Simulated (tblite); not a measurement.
# Geometry relaxation, with input and output: C₆H₁₀FNSi₂ (part 1 of 2)

C₆H₁₀FNSi₂, computed with GFN2-xTB geometry optimisation, gas phase (tblite 0.8.0).

It belongs to a series of runs on one base structure; here: constitutional isomer.

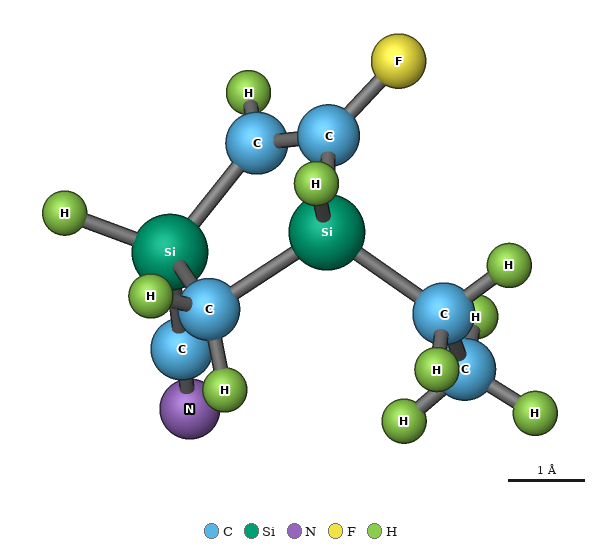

*The structure as given in the input (ball-and-stick view, seen at a tilt).*

## The input
```
{"job": {"kind": "relax", "xc": "GFN2-xTB", "basis": "xTB"}, "charge": 0, "multiplicity": 1}
C     -2.008900    -1.121500    -0.195000
C     -1.971200     0.323300    -0.705000
Si    -0.345000     1.233200    -0.412700
C      1.102900     0.360500    -1.272100
Si     2.114100    -0.186600     0.276800
C      2.128300    -2.060500     0.428300
N      2.127900    -3.214600     0.514800
C      1.259200     0.640900     1.702400
C      0.132400     1.275500     1.370900
F     -0.618300     1.914600     2.298200
H     -1.853400    -1.175500     0.885300
H     -1.267100    -1.745600    -0.683900
H     -3.005000    -1.553300    -0.393500
H     -2.177100     0.321500    -1.772700
H     -2.775300     0.894100    -0.212300
H     -0.455200     2.612200    -0.955900
H      0.780000    -0.500000    -1.856700
H      1.678300     1.042700    -1.880200
H      3.487200     0.375700     0.155000
H      1.661000     0.574200     2.705300
```

The first line tells a small driver script what to run in tblite; the rest is the geometry in Å.

Launch command:
```bash
OMP_NUM_THREADS=1 python <driver script> task.json out
```

## What the program printed
```
step      E/eV     max force
  0    -787.69390    1.900
  1    -787.73325    4.203
  2    -787.78745    1.436
  3    -787.81970    0.506
  4    -787.83324    0.314
  5    -787.85289    0.639
  6    -787.87270    0.438
  7    -787.88266    0.238
  8    -787.89076    0.219
  9    -787.89677    0.235
 10    -787.90313    0.214
 11    -787.90788    0.156
 12    -787.91089    0.129
 13    -787.91276    0.100
 14    -787.91437    0.113
 15    -787.91581    0.114
 16    -787.91678    0.060
 17    -787.91733    0.057
 18    -787.91779    0.056
 19    -787.91834    0.075
 20    -787.91889    0.067
 21    -787.91928    0.040
 22    -787.91951    0.040
 23    -787.91969    0.032
 24    -787.91988    0.037
 25    -787.92007    0.033
 26    -787.92027    0.033
 27    -787.92044    0.031
 28    -787.92058    0.033
 29    -787.92070    0.033
 30    -787.92081    0.025
 31    -787.92093    0.035
 32    -787.92104    0.033
 33    -787.92112    0.018
 34    -787.92120    0.019
 35    -787.92127    0.024
 36    -787.92137    0.036
 37    -787.92148    0.034
 38    -787.92157    0.021
 39    -787.92165    0.022
 40    -787.92175    0.024
 41    -787.92188    0.037
 42    -787.92202    0.035
 43    -787.92215    0.022
 44    -787.92226    0.025
 45    -787.92239    0.031
 46    -787.92254    0.034
 47    -787.92266    0.027
 48    -787.92274    0.022
 49    -787.92282    0.023
 50    -787.92291    0.036
 51    -787.92303    0.038
 52    -787.92314    0.028
 53    -787.92326    0.034
 54    -787.92340    0.030
 55    -787.92355    0.033
 56    -787.92368    0.026
 57    -787.92377    0.022
 58    -787.92385    0.024
 59    -787.92393    0.028
 60    -787.92403    0.030
 61    -787.92411    0.019
 62    -787.92417    0.017
 63    -787.92423    0.022
 64    -787.92433    0.033
 65    -787.92447    0.037
 66    -787.92463    0.029
 67    -787.92483    0.041
 68    -787.92511    0.047
 69    -787.92553    0.059
 70    -787.92600    0.060
 71    -787.92634    0.035
 72    -787.92654    0.026
 73    -787.92669    0.033
 74    -787.92687    0.048
 75    -787.92708    0.045
 76    -787.92723    0.023
 77    -787.92730    0.018
 78    -787.92736    0.016
 79    -787.92745    0.026
 80    -787.92760    0.033
 81    -787.92778    0.029
 82    -787.92792    0.032
 83    -787.92802    0.029
 84    -787.92812    0.021
 85    -787.92821    0.026
 86    -787.92831    0.020
 87    -787.92839    0.023
 88    -787.92847    0.021
 89    -787.92856    0.021
 90    -787.92870    0.026
 91    -787.92886    0.029
 92    -787.92900    0.029
 93    -787.92912    0.030
 94    -787.92925    0.028
 95    -787.92944    0.038
 96    -787.92961    0.044
 97    -787.92972    0.034
 98    -787.92977    0.016
 99    -787.92980    0.013
100    -787.92983    0.034
101    -787.92986    0.024
102    -787.92989    0.036
103    -787.92992    0.010
```

## Trajectory as extended XYZ (Å, eV, eV/Å), 24 of the 104 frames kept, from step=0 to step=103
```
20
Properties=species:S:1:pos:R:3:forces:R:3 step=0 energy=-787.69390
C    -2.0089   -1.1215   -0.1950   -0.5660  -0.0230   0.0930
C    -1.9712    0.3233   -0.7050   -0.4080  -0.1630   0.3730
Si   -0.3450    1.2332   -0.4127   -0.6990   0.7620  -1.5940
C     1.1029    0.3605   -1.2721    0.0890  -0.5070   1.0100
Si    2.1141   -0.1866    0.2768    0.7770   0.0980  -0.8390
C     2.1283   -2.0605    0.4283   -0.0020  -1.1920   0.1530
N     2.1279   -3.2146    0.5148    0.0020   1.4880  -0.1270
C     1.2592    0.6409    1.7024   -0.2470  -0.0670   0.3170
C     0.1324    1.2755    1.3709    0.6860  -0.2680   1.0520
F    -0.6183    1.9146    2.2982    0.0570   0.0060  -0.0660
H    -1.8534   -1.1755    0.8853    0.0760   0.0850  -0.1650
H    -1.2671   -1.7456   -0.6839    0.0540   0.0340  -0.0130
H    -3.0050   -1.5533   -0.3935    0.4090   0.1060   0.0310
H    -2.1771    0.3215   -1.7727   -0.1060   0.0450  -0.0420
H    -2.7753    0.8941   -0.2123    0.1670  -0.2310  -0.2400
H    -0.4552    2.6122   -0.9559   -0.0120  -0.1270   0.1840
H     0.7800   -0.5000   -1.8567    0.1130   0.2550  -0.1020
H     1.6783    1.0427   -1.8802    0.0130  -0.0990  -0.1620
H     3.4872    0.3757    0.1550   -0.1650  -0.3610   0.1060
H     1.6610    0.5742    2.7053   -0.2380   0.1570   0.0300
20
Properties=species:S:1:pos:R:3:forces:R:3 step=4 energy=-787.83324
C    -2.0178   -1.1227   -0.1925   -0.1220   0.0060   0.0080
C    -1.9853    0.3150   -0.7015   -0.0890   0.0380   0.0270
Si   -0.3665    1.2552   -0.4502   -0.0950   0.1120  -0.0900
C     1.1074    0.3494   -1.2429   -0.0790  -0.0540   0.1910
Si    2.1413   -0.1849    0.2582    0.1620  -0.0080  -0.0120
C     2.1299   -2.0562    0.4300    0.0500   0.2990  -0.0150
N     2.1276   -3.1978    0.5132   -0.0130  -0.0720   0.0080
C     1.2636    0.6245    1.7063    0.0030  -0.1070   0.1150
C     0.1466    1.2666    1.3784    0.0370  -0.0420   0.0020
F    -0.6156    1.9164    2.3003    0.2160  -0.1260  -0.1520
H    -1.8495   -1.1709    0.8806    0.0470   0.0590   0.0090
H    -1.2688   -1.7397   -0.6819    0.0460   0.0240  -0.0150
H    -2.9979   -1.5546   -0.3940    0.0400  -0.0550   0.0080
H    -2.1866    0.3217   -1.7713   -0.1790  -0.0390  -0.0630
H    -2.7783    0.8873   -0.2192   -0.1100  -0.0760  -0.0530
H    -0.4582    2.6226   -0.9535   -0.0600   0.2050  -0.0130
H     0.7864   -0.4876   -1.8596    0.0550   0.0760   0.0070
H     1.6721    1.0273   -1.8787   -0.0140  -0.1120   0.0140
H     3.4923    0.3585    0.1593    0.2600  -0.1720   0.0350
H     1.6520    0.5804    2.7158   -0.1560   0.0450  -0.0110
20
Properties=species:S:1:pos:R:3:forces:R:3 step=9 energy=-787.89677
C    -2.0246   -1.1175   -0.1929    0.0680   0.0360  -0.0210
C    -2.0154    0.3220   -0.7124   -0.0510  -0.0250  -0.0380
Si   -0.3917    1.2857   -0.4687   -0.0210  -0.0980  -0.0320
C     1.0962    0.3484   -1.2089    0.1270   0.0440  -0.0830
Si    2.1878   -0.1682    0.2663    0.0720  -0.0240  -0.0940
C     2.1503   -2.0300    0.4296    0.0460  -0.2300   0.0160
N     2.1223   -3.1737    0.5127   -0.0010   0.1990  -0.0130
C     1.2694    0.5942    1.7079    0.0080   0.0850  -0.1510
C     0.1662    1.2446    1.3511    0.0120   0.0100  -0.0780
F    -0.5708    1.8954    2.2777   -0.1390   0.0900   0.1250
H    -1.8397   -1.1517    0.8795   -0.0170   0.0400  -0.0370
H    -1.2629   -1.7238   -0.6815   -0.0030   0.0640   0.0080
H    -2.9943   -1.5756   -0.3894    0.0550   0.0140   0.0430
H    -2.2432    0.3091   -1.7806   -0.0420   0.0080   0.0220
H    -2.8240    0.8705   -0.2301   -0.0580   0.0160   0.0020
H    -0.4790    2.6755   -0.9521   -0.0400  -0.0840   0.0650
H     0.7948   -0.4797   -1.8471   -0.0380  -0.0680   0.1500
H     1.6677    0.9999   -1.8650    0.0170   0.0990   0.0150
H     3.5768    0.2988    0.1704    0.0070  -0.1120   0.0200
H     1.6090    0.5870    2.7305   -0.0030  -0.0650   0.0810
20
Properties=species:S:1:pos:R:3:forces:R:3 step=13 energy=-787.91276
C    -2.0200   -1.1088   -0.1957   -0.0260  -0.0120   0.0200
C    -2.0333    0.3263   -0.7196    0.0040  -0.0020   0.0030
Si   -0.3989    1.2766   -0.4771    0.0040  -0.0070   0.0360
C     1.1088    0.3560   -1.2114   -0.0100   0.0150   0.0690
Si    2.2074   -0.1654    0.2583   -0.0330   0.0050   0.0530
C     2.1664   -2.0290    0.4289   -0.0030   0.0770  -0.0160
N     2.1202   -3.1699    0.5134    0.0080  -0.0720   0.0090
C     1.2753    0.6048    1.6944   -0.0140   0.0020   0.0150
C     0.1656    1.2485    1.3421   -0.0180   0.0370   0.0320
F    -0.5739    1.8951    2.2796   -0.0240  -0.0450  -0.0480
H    -1.8382   -1.1365    0.8754    0.0460   0.0460   0.0270
H    -1.2554   -1.7092   -0.6831    0.0380   0.0400  -0.0090
H    -2.9833   -1.5806   -0.3796   -0.0180  -0.0230  -0.0130
H    -2.2704    0.3064   -1.7844   -0.0170   0.0250  -0.0170
H    -2.8470    0.8677   -0.2335    0.0330   0.0130  -0.0070
H    -0.4941    2.6703   -0.9382   -0.0330  -0.0330   0.0050
H     0.7917   -0.4927   -1.8149    0.0860   0.0470  -0.0070
H     1.6737    1.0166   -1.8647   -0.0500  -0.0460  -0.0590
H     3.6095    0.2592    0.1771    0.0010  -0.0540   0.0030
H     1.5907    0.5752    2.7299    0.0240  -0.0130  -0.0960
20
Properties=species:S:1:pos:R:3:forces:R:3 step=18 energy=-787.91779
C    -2.0201   -1.1060   -0.1942    0.0150   0.0170  -0.0060
C    -2.0387    0.3272   -0.7228   -0.0070   0.0040   0.0020
Si   -0.4029    1.2727   -0.4751   -0.0040  -0.0180  -0.0270
C     1.1120    0.3621   -1.2038    0.0060  -0.0180  -0.0270
Si    2.2105   -0.1630    0.2637    0.0010  -0.0250  -0.0420
C     2.1687   -2.0283    0.4273   -0.0290  -0.0040   0.0090
N     2.1227   -3.1698    0.5143    0.0140   0.0220  -0.0050
C     1.2723    0.6092    1.6897   -0.0040  -0.0040   0.0100
C     0.1620    1.2530    1.3411   -0.0140  -0.0310   0.0030
F    -0.5856    1.8883    2.2758   -0.0340  -0.0070   0.0140
H    -1.8292   -1.1217    0.8768    0.0000   0.0060  -0.0130
H    -1.2469   -1.6948   -0.6833    0.0020   0.0030   0.0110
H    -2.9801   -1.5877   -0.3767    0.0340  -0.0020   0.0190
H    -2.2816    0.3109   -1.7871    0.0100   0.0050   0.0070
H    -2.8482    0.8714   -0.2345    0.0050   0.0180   0.0120
H    -0.5080    2.6624   -0.9333   -0.0260   0.0430  -0.0240
H     0.8083   -0.4912   -1.8054    0.0070  -0.0210  -0.0100
H     1.6652    1.0145   -1.8749   -0.0030   0.0140   0.0110
H     3.6203    0.2327    0.1809    0.0010  -0.0170   0.0100
H     1.5941    0.5689    2.7187    0.0270   0.0160   0.0450
20
Properties=species:S:1:pos:R:3:forces:R:3 step=22 energy=-787.91951
C    -2.0164   -1.1012   -0.1942    0.0100  -0.0050   0.0130
C    -2.0408    0.3306   -0.7236    0.0070   0.0020   0.0020
Si   -0.4041    1.2726   -0.4788    0.0170   0.0060   0.0100
C     1.1120    0.3610   -1.2076    0.0080  -0.0060   0.0030
Si    2.2091   -0.1629    0.2621   -0.0110  -0.0020   0.0070
C     2.1614   -2.0278    0.4284   -0.0070   0.0120  -0.0010
N     2.1275   -3.1697    0.5139   -0.0020  -0.0030   0.0000
C     1.2707    0.6093    1.6919    0.0160   0.0030  -0.0110
C     0.1562    1.2466    1.3423    0.0050  -0.0120  -0.0020
F    -0.5978    1.8806    2.2748    0.0010  -0.0320  -0.0120
H    -1.8245   -1.1138    0.8758    0.0110   0.0070   0.0220
H    -1.2414   -1.6886   -0.6811    0.0180   0.0050  -0.0050
H    -2.9720   -1.5920   -0.3712   -0.0010   0.0110  -0.0020
H    -2.2837    0.3142   -1.7874   -0.0140   0.0050  -0.0010
H    -2.8464    0.8778   -0.2316   -0.0030  -0.0050  -0.0040
H    -0.5203    2.6649   -0.9369    0.0010  -0.0120  -0.0010
H     0.8174   -0.4972   -1.8073   -0.0180   0.0100  -0.0120
H     1.6613    1.0174   -1.8778    0.0110   0.0030   0.0080
H     3.6245    0.2178    0.1849   -0.0220  -0.0080   0.0060
H     1.6022    0.5711    2.7202   -0.0280   0.0200  -0.0200
20
Properties=species:S:1:pos:R:3:forces:R:3 step=27 energy=-787.92044
C    -2.0104   -1.0982   -0.1908    0.0000   0.0080  -0.0030
C    -2.0398    0.3329   -0.7233   -0.0100  -0.0050   0.0020
Si   -0.4022    1.2729   -0.4807   -0.0170  -0.0170  -0.0190
C     1.1129    0.3600   -1.2101   -0.0050   0.0090   0.0010
Si    2.2060   -0.1643    0.2616    0.0020  -0.0150  -0.0150
C     2.1547   -2.0275    0.4291    0.0020  -0.0130  -0.0010
N     2.1290   -3.1696    0.5136   -0.0110  -0.0130   0.0030
C     1.2728    0.6116    1.6895   -0.0140   0.0060   0.0020
C     0.1540    1.2397    1.3394   -0.0090   0.0150  -0.0040
F    -0.6054    1.8650    2.2722   -0.0160  -0.0060   0.0100
H    -1.8180   -1.1072    0.8800    0.0080   0.0000  -0.0130
H    -1.2333   -1.6827   -0.6794    0.0000   0.0050   0.0160
H    -2.9654   -1.5905   -0.3678    0.0130   0.0010   0.0080
H    -2.2887    0.3170   -1.7860    0.0070  -0.0110   0.0040
H    -2.8456    0.8791   -0.2307    0.0050  -0.0020   0.0120
H    -0.5259    2.6629   -0.9390    0.0140   0.0160  -0.0030
H     0.8159   -0.4961   -1.8124    0.0000   0.0240  -0.0050
H     1.6641    1.0193   -1.8760    0.0080  -0.0110  -0.0010
H     3.6215    0.2076    0.1892    0.0190   0.0090  -0.0030
H     1.5988    0.5788    2.7186    0.0020  -0.0010   0.0110
20
Properties=species:S:1:pos:R:3:forces:R:3 step=31 energy=-787.92093
C    -2.0067   -1.0958   -0.1890    0.0040  -0.0090   0.0060
C    -2.0406    0.3334   -0.7230    0.0030   0.0060  -0.0020
Si   -0.4038    1.2725   -0.4845    0.0140   0.0290   0.0140
C     1.1126    0.3616   -1.2113    0.0120  -0.0020  -0.0020
Si    2.2049   -0.1668    0.2604    0.0040   0.0060   0.0130
C     2.1516   -2.0308    0.4291    0.0040  -0.0050  -0.0020
N     2.1268   -3.1729    0.5142   -0.0120   0.0010   0.0020
C     1.2716    0.6138    1.6879   -0.0010  -0.0060  -0.0070
C     0.1509    1.2388    1.3369   -0.0050  -0.0070   0.0080
F    -0.6130    1.8550    2.2724   -0.0110   0.0080  -0.0060
H    -1.8124   -1.1034    0.8808    0.0030   0.0050   0.0140
H    -1.2281   -1.6789   -0.6754    0.0080  -0.0070  -0.0060
H    -2.9602   -1.5901   -0.3644   -0.0050  -0.0160   0.0060
H    -2.2907    0.3158   -1.7849   -0.0100  -0.0070  -0.0070
H    -2.8444    0.8792   -0.2274   -0.0070   0.0020   0.0040
H    -0.5249    2.6639   -0.9407    0.0110   0.0080  -0.0040
H     0.8143   -0.4905   -1.8175    0.0000  -0.0060  -0.0060
H     1.6681    1.0186   -1.8753    0.0050   0.0130  -0.0010
H     3.6226    0.2044    0.1906   -0.0110  -0.0020  -0.0060
H     1.5964    0.5829    2.7182   -0.0060  -0.0080  -0.0170
20
Properties=species:S:1:pos:R:3:forces:R:3 step=36 energy=-787.92137
C    -2.0017   -1.0948   -0.1856    0.0040   0.0040   0.0030
C    -2.0401    0.3346   -0.7226   -0.0030  -0.0110   0.0030
Si   -0.4025    1.2775   -0.4868   -0.0090  -0.0290  -0.0190
C     1.1146    0.3637   -1.2132   -0.0070   0.0060   0.0020
Si    2.2036   -0.1689    0.2605   -0.0160  -0.0070  -0.0180
C     2.1496   -2.0341    0.4284   -0.0070   0.0180   0.0010
N     2.1200   -3.1760    0.5153   -0.0070   0.0030  -0.0010
C     1.2683    0.6143    1.6849   -0.0070  -0.0080   0.0080
C     0.1455    1.2361    1.3356    0.0010   0.0060  -0.0040
F    -0.6229    1.8478    2.2706    0.0080   0.0020  -0.0060
H    -1.8062   -1.0982    0.8845    0.0040  -0.0020  -0.0020
H    -1.2216   -1.6765   -0.6724    0.0000   0.0020   0.0060
H    -2.9539   -1.5943   -0.3581    0.0150   0.0080   0.0060
H    -2.2954    0.3127   -1.7835    0.0040   0.0030   0.0060
H    -2.8441    0.8788   -0.2244    0.0080  -0.0030  -0.0050
H    -0.5197    2.6686   -0.9437    0.0060   0.0090  -0.0010
H     0.8141   -0.4860   -1.8230    0.0120   0.0100   0.0090
H     1.6733    1.0219   -1.8741   -0.0040   0.0000   0.0050
H     3.6209    0.2007    0.1898    0.0020   0.0010  -0.0010
H     1.5931    0.5827    2.7146   -0.0030  -0.0130   0.0080
20
Properties=species:S:1:pos:R:3:forces:R:3 step=40 energy=-787.92175
C    -1.9956   -1.0938   -0.1811    0.0050  -0.0040   0.0010
C    -2.0393    0.3333   -0.7218   -0.0050   0.0080  -0.0060
Si   -0.4033    1.2787   -0.4921    0.0020   0.0170   0.0170
C     1.1149    0.3675   -1.2148    0.0040  -0.0020  -0.0070
Si    2.1995   -0.1701    0.2584    0.0130   0.0130   0.0130
C     2.1457   -2.0342    0.4281   -0.0190  -0.0060  -0.0030
N     2.1109   -3.1759    0.5160   -0.0020   0.0070   0.0000
C     1.2633    0.6115    1.6832    0.0010  -0.0080  -0.0030
C     0.1414    1.2343    1.3323    0.0090   0.0010  -0.0030
F    -0.6291    1.8437    2.2669    0.0040   0.0090  -0.0030
H    -1.7994   -1.0941    0.8885    0.0130  -0.0010   0.0050
H    -1.2155   -1.6744   -0.6683    0.0150  -0.0040   0.0070
H    -2.9455   -1.5973   -0.3506   -0.0120   0.0020   0.0010
H    -2.2992    0.3104   -1.7810    0.0060  -0.0090  -0.0160
H    -2.8423    0.8775   -0.2233   -0.0080   0.0070   0.0140
H    -0.5126    2.6732   -0.9461   -0.0050  -0.0220   0.0040
H     0.8176   -0.4809   -1.8264    0.0000  -0.0100  -0.0150
H     1.6769    1.0262   -1.8718   -0.0020   0.0100  -0.0060
H     3.6178    0.1977    0.1881   -0.0040   0.0010   0.0000
H     1.5887    0.5773    2.7129   -0.0170  -0.0100   0.0010
20
Properties=species:S:1:pos:R:3:forces:R:3 step=45 energy=-787.92239
C    -1.9838   -1.0920   -0.1734   -0.0020   0.0040   0.0030
C    -2.0387    0.3332   -0.7215    0.0100  -0.0110   0.0100
Si   -0.4033    1.2816   -0.4972    0.0090  -0.0260  -0.0140
C     1.1170    0.3729   -1.2206    0.0030  -0.0040   0.0020
Si    2.1951   -0.1696    0.2561   -0.0080  -0.0150  -0.0150
C     2.1300   -2.0332    0.4261   -0.0010   0.0080  -0.0060
N     2.0939   -3.1744    0.5172   -0.0090  -0.0140   0.0000
C     1.2544    0.6040    1.6808    0.0030   0.0060   0.0090
C     0.1372    1.2327    1.3268   -0.0030   0.0100   0.0130
F    -0.6373    1.8408    2.2590    0.0050   0.0060   0.0080
H    -1.7822   -1.0865    0.8957   -0.0020   0.0090  -0.0040
H    -1.2002   -1.6711   -0.6579   -0.0100   0.0070  -0.0050
H    -2.9326   -1.6008   -0.3363    0.0140   0.0010   0.0030
H    -2.3026    0.3030   -1.7803    0.0050   0.0010   0.0190
H    -2.8407    0.8763   -0.2181    0.0080  -0.0120  -0.0180
H    -0.5044    2.6747   -0.9494   -0.0210   0.0180  -0.0090
H     0.8250   -0.4743   -1.8375    0.0010   0.0180  -0.0060
H     1.6811    1.0377   -1.8702   -0.0080  -0.0080  -0.0050
H     3.6132    0.1932    0.1857    0.0180   0.0070   0.0070
H     1.5737    0.5624    2.7119   -0.0110  -0.0050   0.0080
20
Properties=species:S:1:pos:R:3:forces:R:3 step=49 energy=-787.92282
C    -1.9756   -1.0906   -0.1673    0.0090  -0.0060   0.0050
C    -2.0355    0.3316   -0.7197   -0.0010   0.0010  -0.0050
Si   -0.4012    1.2823   -0.5016   -0.0080   0.0210   0.0060
C     1.1195    0.3757   -1.2245   -0.0020   0.0080  -0.0030
Si    2.1927   -0.1709    0.2538    0.0020   0.0050   0.0100
C     2.1188   -2.0339    0.4232    0.0100  -0.0140  -0.0020
N     2.0798   -3.1749    0.5177   -0.0120   0.0040  -0.0050
C     1.2490    0.6002    1.6799   -0.0020  -0.0030  -0.0040
C     0.1346    1.2336    1.3245    0.0080   0.0050  -0.0090
F    -0.6414    1.8409    2.2559    0.0070   0.0000   0.0020
H    -1.7706   -1.0793    0.9005   -0.0030  -0.0010   0.0130
H    -1.1916   -1.6678   -0.6521    0.0040  -0.0090  -0.0090
H    -2.9223   -1.6036   -0.3262   -0.0010  -0.0030   0.0040
H    -2.3035    0.2974   -1.7765    0.0100  -0.0020  -0.0130
H    -2.8386    0.8730   -0.2178    0.0000   0.0090   0.0050
H    -0.5043    2.6769   -0.9532   -0.0200  -0.0070  -0.0050
H     0.8295   -0.4668   -1.8480   -0.0050  -0.0040   0.0000
H     1.6825    1.0442   -1.8709    0.0110   0.0030  -0.0020
H     3.6127    0.1918    0.1860   -0.0120  -0.0060   0.0100
H     1.5603    0.5510    2.7133    0.0050   0.0000  -0.0010
```

The GFN2-xTB geometry optimisation behind this (20 atoms in its input) needed 1.9 s (wall time) on one thread of Arm Neoverse N1, with a peak memory of 0.18 GiB. The host was shared with other jobs, which can slow a run.
